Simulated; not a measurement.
# Run report: GeNH4O, geometry relaxation

The run: geometry relaxation of GeNH4O, multiplicity 2. Method and program: HF/STO-3G, UHF.

The geometry comes from this level: PBE0-D4/def2-TZVP. Figures and captions count atoms from 1; the log counts them from 0 in places.

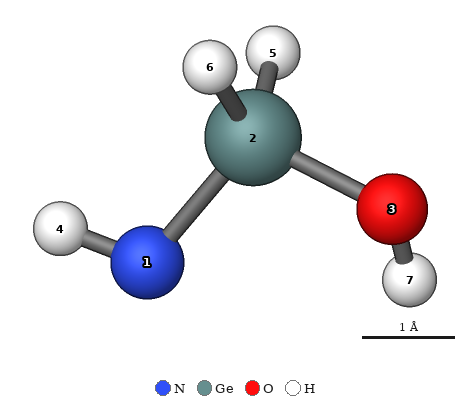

The structure as given in the input (ball-and-stick view, seen at an oblique angle; atoms are numbered from 1 in the order of the input). Sticks mark near contacts.

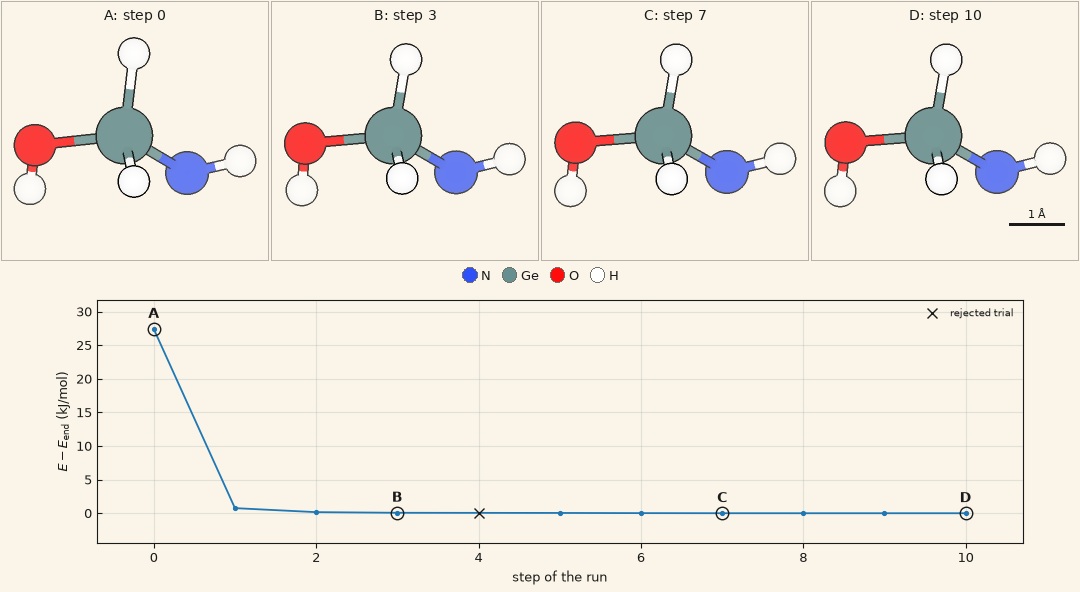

Frames of the relaxation (ball-and-stick view, seen at a tilt) above the curves, on which the letters mark them (the first geometry is step 0 here and step 1 in the log).

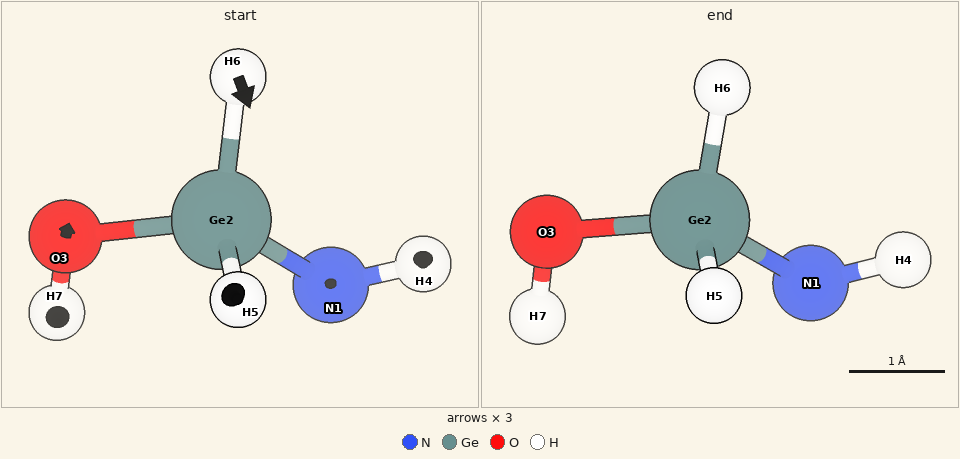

Before (left) and after (right) the relaxation, at one scale (ball-and-stick view, seen at a tilt). The black arrows give the displacements, magnified 3 times. The largest moves after the best rigid fit, 0.12 Å, are those of H5 and H6. Largest moves by element: H 0.12 Å, O 0.05 Å, N 0.03 Å, Ge 0.02 Å. Distances before and after: Ge2–H5 1.544 → 1.442 Å, Ge2–O3 1.772 → 1.740 Å, N1–H4 1.025 → 1.053 Å, O3–H7 0.961 → 0.984 Å. Among the angles that change: Ge2–N1–H4 110.2° → 106.6°, Ge2–O3–H7 111.8° → 108.2°, N1–Ge2–H6 113.8° → 111.7°. After 10 geometry steps the energy has fallen by 27.4 kJ/mol. The largest force component goes from 1.8 to 0.00032 eV/Å. The line search rejected the trial step at point 4 (counted from 0) and went back. (Atoms are counted from 1 in the order of the input.)

The input and output of the run follow.

Input:
```yaml
crystal:
  periodic: [false, false, false]
  atoms:
    - symbol: N
      position_ang: [-1.180000, -0.629600, -0.704300]
    - symbol: Ge
      position_ang: [0.091800, 0.357900, 0.227300]
    - symbol: O
      position_ang: [1.488100, -0.708500, 0.454200]
    - symbol: H
      position_ang: [-2.073700, -0.127300, -0.724700]
    - symbol: H
      position_ang: [0.468500, 1.575300, -0.644200]
    - symbol: H
      position_ang: [-0.348300, 0.758200, 1.642900]
    - symbol: H
      position_ang: [1.614800, -1.294000, -0.296700]
basis:
  gaussian:
    orbitals: STO-3G
magnetization:
  spin_polarized: true
  initial_magnetization: 1
hamiltonian:
  xc: hf
output: {orbitals: {seedname: orbitals}}
relax:
  f_tol: 0.002
```

Launched with:
```bash
dft run in.yaml --threads 1 --pin off --max-ram 3480MiB --events-out events.jsonl --progress --plain --runs-dir runs
```

What the program printed:
```
The last accepted step is kept in runs//last_step.txt (removed where the run ends without a failure and the disk answers)
Functional definition: HF
  name "HF"
  exchange = exact_x
  correlation = 0
401 factors; integrals over basis functions are off by at most 1.1e-5 eV
mean field evaluation 1: about -59363.0804 eV, gradient 1.6e1 eV
mean field evaluation 2: about -59363.1262 eV, gradient 1.6e1 eV
mean field evaluation 4: about -59365.3980 eV, gradient 1.2e0 eV
mean field evaluation 8: about -59365.4203 eV, gradient 1.4e-2 eV
mean field -59365.42031170 eV, -2181.6389571277 hartree, gradient 3.7e-5 eV, S^2 0.759855; 0 other end points of the search recorded, 0 dependent functions left out
the calculation of the forces begins
reference -59365.42031170 eV, -2181.6389571277 hartree; 26, 25 occupied and 6, 7 virtual orbitals, 401 factors
relax step   1: F+E_penalty+E_count = -59365.42031170 eV  Δ(F+E_penalty+E_count) = +0.000e0 eV  max|allowed force component| = 1.819e0 eV/Å  Δτ_max = 0.0000 Å  (36 SCF iters, accepted)
these checks for a lower state are left out or cut short: starts, cluster_reference, orbital_swaps, neighbouring_geometries, increment
401 factors; integrals over basis functions are off by at most 1.5e-5 eV
mean field evaluation 16: about -59365.6966 eV, gradient 1.3e-4 eV
mean field -59365.69658877 eV, -2181.6491101231 hartree, gradient 1.4e-5 eV, S^2 0.759831; 0 other end points of the search recorded, 0 dependent functions left out
the calculation of the forces begins
reference -59365.69658877 eV, -2181.6491101231 hartree; 26, 25 occupied and 6, 7 virtual orbitals, 401 factors
relax step   2: F+E_penalty+E_count = -59365.69658877 eV  Δ(F+E_penalty+E_count) = -2.763e-1 eV  max|allowed force component| = 2.643e-1 eV/Å  Δτ_max = 0.1247 Å  (40 SCF iters, accepted)
these checks for a lower state are left out or cut short: starts, cluster_reference, orbital_swaps, neighbouring_geometries, increment
401 factors; integrals over basis functions are off by at most 1.6e-5 eV
mean field -59365.70277732 eV, -2181.6493375480 hartree, gradient 1.5e-5 eV, S^2 0.759898; 0 other end points of the search recorded, 0 dependent functions left out
the calculation of the forces begins
reference -59365.70277732 eV, -2181.6493375480 hartree; 26, 25 occupied and 6, 7 virtual orbitals, 401 factors
relax step   3: F+E_penalty+E_count = -59365.70277732 eV  Δ(F+E_penalty+E_count) = -6.189e-3 eV  max|allowed force component| = 1.375e-1 eV/Å  Δτ_max = 0.0302 Å  (33 SCF iters, accepted)
these checks for a lower state are left out or cut short: starts, cluster_reference, orbital_swaps, neighbouring_geometries, increment
401 factors; integrals over basis functions are off by at most 1.6e-5 eV
mean field evaluation 32: about -59365.7038 eV, gradient 1.3e-5 eV
mean field -59365.70376541 eV, -2181.6493738597 hartree, gradient 1.3e-5 eV, S^2 0.760093; 0 other end points of the search recorded, 0 dependent functions left out
the calculation of the forces begins
reference -59365.70376541 eV, -2181.6493738597 hartree; 26, 25 occupied and 6, 7 virtual orbitals, 401 factors
relax step   4: F+E_penalty+E_count = -59365.70376541 eV  Δ(F+E_penalty+E_count) = -9.881e-4 eV  max|allowed force component| = 2.458e-2 eV/Å  Δτ_max = 0.0086 Å  (34 SCF iters, accepted)
these checks for a lower state are left out or cut short: starts, cluster_reference, orbital_swaps, neighbouring_geometries, increment
401 factors; integrals over basis functions are off by at most 1.6e-5 eV
mean field -59365.70339419 eV, -2181.6493602176 hartree, gradient 1.5e-5 eV, S^2 0.760113; 0 other end points of the search recorded, 0 dependent functions left out
the calculation of the forces begins
reference -59365.70339419 eV, -2181.6493602176 hartree; 26, 25 occupied and 6, 7 virtual orbitals, 401 factors
relax step   5: F+E_penalty+E_count = -59365.70339419 eV  Δ(F+E_penalty+E_count) = +3.712e-4 eV  max|allowed force component| = 1.216e-1 eV/Å  Δτ_max = 0.0206 Å  (30 SCF iters, rejected (line search))
these checks for a lower state are left out or cut short: starts, cluster_reference, orbital_swaps, neighbouring_geometries, increment
401 factors; integrals over basis functions are off by at most 1.6e-5 eV
mean field -59365.70401362 eV, -2181.6493829813 hartree, gradient 1.3e-5 eV, S^2 0.760126; 0 other end points of the search recorded, 0 dependent functions left out
the calculation of the forces begins
reference -59365.70401362 eV, -2181.6493829813 hartree; 26, 25 occupied and 6, 7 virtual orbitals, 401 factors
relax step   6: F+E_penalty+E_count = -59365.70401362 eV  Δ(F+E_penalty+E_count) = -2.482e-4 eV  max|allowed force component| = 8.986e-3 eV/Å  Δτ_max = 0.0099 Å  (33 SCF iters, accepted)
these checks for a lower state are left out or cut short: starts, cluster_reference, orbital_swaps, neighbouring_geometries, increment
401 factors; integrals over basis functions are off by at most 1.6e-5 eV
mean field -59365.70428092 eV, -2181.6493928042 hartree, gradient 1.8e-5 eV, S^2 0.760154; 0 other end points of the search recorded, 0 dependent functions left out
the calculation of the forces begins
reference -59365.70428092 eV, -2181.6493928042 hartree; 26, 25 occupied and 6, 7 virtual orbitals, 401 factors
relax step   7: F+E_penalty+E_count = -59365.70428092 eV  Δ(F+E_penalty+E_count) = -2.673e-4 eV  max|allowed force component| = 2.642e-2 eV/Å  Δτ_max = 0.0242 Å  (31 SCF iters, accepted)
these checks for a lower state are left out or cut short: starts, cluster_reference, orbital_swaps, neighbouring_geometries, increment
401 factors; integrals over basis functions are off by at most 1.6e-5 eV
mean field -59365.70443648 eV, -2181.6493985209 hartree, gradient 1.6e-5 eV, S^2 0.760107; 0 other end points of the search recorded, 0 dependent functions left out
the calculation of the forces begins
reference -59365.70443648 eV, -2181.6493985209 hartree; 26, 25 occupied and 6, 7 virtual orbitals, 401 factors
relax step   8: F+E_penalty+E_count = -59365.70443648 eV  Δ(F+E_penalty+E_count) = -1.556e-4 eV  max|allowed force component| = 2.537e-2 eV/Å  Δτ_max = 0.0180 Å  (31 SCF iters, accepted)
these checks for a lower state are left out or cut short: starts, cluster_reference, orbital_swaps, neighbouring_geometries, increment
401 factors; integrals over basis functions are off by at most 1.6e-5 eV
mean field evaluation 64: about -59365.7045 eV, gradient 8.2e-5 eV
mean field -59365.70446165 eV, -2181.6493994458 hartree, gradient 2.0e-5 eV, S^2 0.760123; 0 other end points of the search recorded, 0 dependent functions left out
the calculation of the forces begins
reference -59365.70446165 eV, -2181.6493994458 hartree; 26, 25 occupied and 6, 7 virtual orbitals, 401 factors
relax step   9: F+E_penalty+E_count = -59365.70446165 eV  Δ(F+E_penalty+E_count) = -2.517e-5 eV  max|allowed force component| = 1.678e-3 eV/Å  Δτ_max = 0.0056 Å  (34 SCF iters, accepted)
these checks for a lower state are left out or cut short: starts, cluster_reference, orbital_swaps, neighbouring_geometries, increment
401 factors; integrals over basis functions are off by at most 1.6e-5 eV
mean field -59365.70446337 eV, -2181.6493995092 hartree, gradient 1.3e-5 eV, S^2 0.760121; 0 other end points of the search recorded, 0 dependent functions left out
the calculation of the forces begins
reference -59365.70446337 eV, -2181.6493995092 hartree; 26, 25 occupied and 6, 7 virtual orbitals, 401 factors
relax step  10: F+E_penalty+E_count = -59365.70446337 eV  Δ(F+E_penalty+E_count) = -1.726e-6 eV  max|allowed force component| = 2.205e-3 eV/Å  Δτ_max = 0.0031 Å  (35 SCF iters, accepted)
these checks for a lower state are left out or cut short: starts, cluster_reference, orbital_swaps, neighbouring_geometries, increment
401 factors; integrals over basis functions are off by at most 1.6e-5 eV
mean field -59365.70446355 eV, -2181.6493995158 hartree, gradient 1.3e-5 eV, S^2 0.760122; 0 other end points of the search recorded, 0 dependent functions left out
the calculation of the forces begins
reference -59365.70446355 eV, -2181.6493995158 hartree; 26, 25 occupied and 6, 7 virtual orbitals, 401 factors
relax step  11: F+E_penalty+E_count = -59365.70446355 eV  Δ(F+E_penalty+E_count) = -1.803e-7 eV  max|allowed force component| = 3.238e-4 eV/Å  Δτ_max = 0.0003 Å  (35 SCF iters, accepted)
401 factors; integrals over basis functions are off by at most 1.6e-5 eV
mean field evaluation 96: about -59365.7059 eV, gradient 1.6e-4 eV
mean field -59365.70446355 eV, -2181.6493995158 hartree, gradient 1.3e-5 eV, S^2 0.760122; 1 other end points of the search recorded, 0 dependent functions left out
the calculation of the forces begins
reference -59365.70446355 eV, -2181.6493995158 hartree; 26, 25 occupied and 6, 7 virtual orbitals, 401 factors
Total energy: -59365.70446355 eV, -2181.6493995158 hartree
Atom 0 at    -1.187846    -0.647381    -0.684029 Å, force     0.000036     0.000222     0.000109 eV/Å
Atom 1 at     0.104138     0.339219     0.228796 Å, force     0.000235    -0.000153    -0.000027 eV/Å
Atom 2 at     1.460157    -0.716793     0.498616 Å, force     0.000310    -0.000324    -0.000236 eV/Å
Atom 3 at    -2.066760    -0.067101    -0.682342 Å, force    -0.000294    -0.000031    -0.000097 eV/Å
Atom 4 at     0.470450     1.467560    -0.591097 Å, force    -0.000200     0.000124     0.000073 eV/Å
Atom 5 at    -0.363198     0.757089     1.522544 Å, force    -0.000110     0.000093    -0.000135 eV/Å
Atom 6 at     1.644260    -1.200593    -0.337989 Å, force     0.000024     0.000068     0.000313 eV/Å
Dipole moment:    -0.145458     0.355522    -0.092222 e Å
```

Trajectory as extended XYZ (Å, eV, eV/Å), 11 frames, from step=1 to step=11:
```
7
Properties=species:S:1:pos:R:3:forces:R:3 step=1 energy=-59365.42031
N    -1.1800   -0.6296   -0.7043    1.3733  -0.7182   0.1183
Ge    0.0918    0.3579    0.2273    0.7249   0.9233   0.4054
O     1.4881   -0.7085    0.4542   -0.8219   1.6264   1.4329
H    -2.0737   -0.1273   -0.7247   -1.1474   0.8235   0.0812
H     0.4685    1.5753   -0.6442   -0.4884  -1.4731   1.1866
H    -0.3483    0.7582    1.6429    0.4732  -0.4144  -1.8191
H     1.6148   -1.2940   -0.2967   -0.1137  -0.7675  -1.4053
7
Properties=species:S:1:pos:R:3:forces:R:3 step=2 energy=-59365.69659
N    -1.1707   -0.6423   -0.6925   -0.0582  -0.1816  -0.1132
Ge    0.1044    0.3453    0.2175    0.2643   0.1892   0.2469
O     1.4863   -0.6906    0.4769   -0.1215   0.0562  -0.0281
H    -2.0661   -0.0917   -0.6903   -0.0106   0.0641   0.0267
H     0.4521    1.5095   -0.5599    0.0184  -0.0757  -0.1162
H    -0.3497    0.7640    1.5184   -0.0464  -0.1016   0.0010
H     1.6049   -1.2623   -0.3155   -0.0460   0.0495  -0.0171
7
Properties=species:S:1:pos:R:3:forces:R:3 step=3 energy=-59365.70278
N    -1.1615   -0.6446   -0.6857   -0.1177  -0.0702  -0.0725
Ge    0.1074    0.3545    0.2286    0.1375  -0.0129   0.0611
O     1.4787   -0.6900    0.4795    0.0002  -0.0181  -0.0214
H    -2.0526   -0.0844   -0.6870   -0.0045  -0.0035  -0.0045
H     0.4594    1.4919   -0.5834   -0.0033   0.0268   0.0081
H    -0.3634    0.7498    1.5282    0.0024   0.0293  -0.0036
H     1.5932   -1.2452   -0.3256   -0.0146   0.0487   0.0328
7
Properties=species:S:1:pos:R:3:forces:R:3 step=4 energy=-59365.70376
N    -1.1687   -0.6474   -0.6867   -0.0033  -0.0246  -0.0122
Ge    0.1091    0.3515    0.2297    0.0077  -0.0158   0.0043
O     1.4789   -0.6931    0.4826   -0.0131  -0.0100  -0.0115
H    -2.0575   -0.0832   -0.6894    0.0037   0.0163   0.0091
H     0.4616    1.4898   -0.5815   -0.0013   0.0088  -0.0022
H    -0.3611    0.7532    1.5273   -0.0012   0.0111   0.0032
H     1.5988   -1.2389   -0.3274    0.0074   0.0143   0.0093
7
Properties=species:S:1:pos:R:3:forces:R:3 step=5 energy=-59365.70339 accepted=F
N    -1.1750   -0.6493   -0.6873   -0.0133   0.0261   0.0120
Ge    0.1045    0.3486    0.2291    0.0950  -0.0726  -0.0393
O     1.4706   -0.6995    0.4836    0.0129   0.0419   0.1216
H    -2.0580   -0.0759   -0.6860   -0.0299  -0.0084  -0.0140
H     0.4619    1.4850   -0.5835   -0.0129   0.0024  -0.0023
H    -0.3614    0.7558    1.5270   -0.0037  -0.0068  -0.0067
H     1.6185   -1.2327   -0.3284   -0.0481   0.0174  -0.0713
7
Properties=species:S:1:pos:R:3:forces:R:3 step=6 energy=-59365.70401
N    -1.1721   -0.6490   -0.6868    0.0010   0.0040   0.0033
Ge    0.1084    0.3489    0.2294   -0.0021  -0.0090  -0.0044
O     1.4755   -0.6971    0.4852   -0.0011  -0.0048   0.0056
H    -2.0576   -0.0791   -0.6877   -0.0015   0.0025   0.0006
H     0.4618    1.4869   -0.5825    0.0001  -0.0020  -0.0031
H    -0.3615    0.7546    1.5261   -0.0015   0.0020   0.0013
H     1.6068   -1.2333   -0.3291    0.0051   0.0073  -0.0034
7
Properties=species:S:1:pos:R:3:forces:R:3 step=7 energy=-59365.70428
N    -1.1805   -0.6497   -0.6852   -0.0020   0.0264   0.0132
Ge    0.1065    0.3437    0.2292   -0.0131  -0.0051  -0.0164
O     1.4687   -0.7059    0.4914    0.0161  -0.0206  -0.0071
H    -2.0607   -0.0709   -0.6853    0.0039  -0.0132  -0.0050
H     0.4639    1.4781   -0.5866    0.0022  -0.0074  -0.0004
H    -0.3628    0.7559    1.5243    0.0029  -0.0044  -0.0010
H     1.6261   -1.2193   -0.3333   -0.0100   0.0242   0.0168
7
Properties=species:S:1:pos:R:3:forces:R:3 step=8 energy=-59365.70444
N    -1.1861   -0.6480   -0.6832    0.0248  -0.0161   0.0001
Ge    0.1048    0.3404    0.2290   -0.0042  -0.0004  -0.0008
O     1.4634   -0.7127    0.4963    0.0019  -0.0038   0.0031
H    -2.0642   -0.0676   -0.6845   -0.0254   0.0147  -0.0004
H     0.4677    1.4704   -0.5899    0.0022   0.0028  -0.0023
H    -0.3627    0.7560    1.5232   -0.0007   0.0024   0.0036
H     1.6383   -1.2064   -0.3364    0.0014   0.0003  -0.0032
7
Properties=species:S:1:pos:R:3:forces:R:3 step=9 energy=-59365.70446
N    -1.1872   -0.6476   -0.6840    0.0005   0.0011   0.0007
Ge    0.1043    0.3397    0.2288    0.0016  -0.0007   0.0003
O     1.4612   -0.7155    0.4979   -0.0017  -0.0001  -0.0006
H    -2.0662   -0.0675   -0.6829    0.0001  -0.0004  -0.0001
H     0.4698    1.4686   -0.5908   -0.0008  -0.0010   0.0011
H    -0.3631    0.7568    1.5229    0.0001   0.0004  -0.0016
H     1.6422   -1.2025   -0.3375    0.0002   0.0007   0.0002
7
Properties=species:S:1:pos:R:3:forces:R:3 step=10 energy=-59365.70446
N    -1.1879   -0.6474   -0.6840   -0.0002  -0.0002  -0.0002
Ge    0.1042    0.3391    0.2288   -0.0009   0.0010  -0.0002
O     1.4601   -0.7169    0.4987    0.0009  -0.0013  -0.0019
H    -2.0668   -0.0670   -0.6823    0.0001  -0.0001   0.0000
H     0.4704    1.4675   -0.5911    0.0005  -0.0003  -0.0003
H    -0.3633    0.7572    1.5224    0.0003  -0.0005   0.0004
H     1.6446   -1.2005   -0.3380   -0.0008   0.0014   0.0022
7
Properties=species:S:1:pos:R:3:forces:R:3 step=11 energy=-59365.70446
N    -1.1878   -0.6474   -0.6840    0.0000   0.0002   0.0001
Ge    0.1041    0.3392    0.2288    0.0002  -0.0002   0.0000
O     1.4602   -0.7168    0.4986    0.0003  -0.0003  -0.0002
H    -2.0668   -0.0671   -0.6823   -0.0003   0.0000  -0.0001
H     0.4704    1.4676   -0.5911   -0.0002   0.0001   0.0001
H    -0.3632    0.7571    1.5225   -0.0001   0.0001  -0.0001
H     1.6443   -1.2006   -0.3380    0.0000   0.0001   0.0003
```

Summary:

| quantity | value |
| --- | --- |
| outcome | converged |
| total energy | −2181.649400 hartree |
| basis functions | 32 |
| largest force | 0.001 eV/Å |
| ⟨S²⟩ | 0.760 |
| SCF solution under orbital rotations | stable |
| HOMO (either spin) | −8.22 eV |
| LUMO (either spin) | 8.46 eV |
| dipole moment | 1.90 D |
| hardware | 1 thread of Arm Neoverse V2, 24 GiB of memory available, shared host |
| wall time | 6.9 s |
| peak memory | 0.11 GiB |
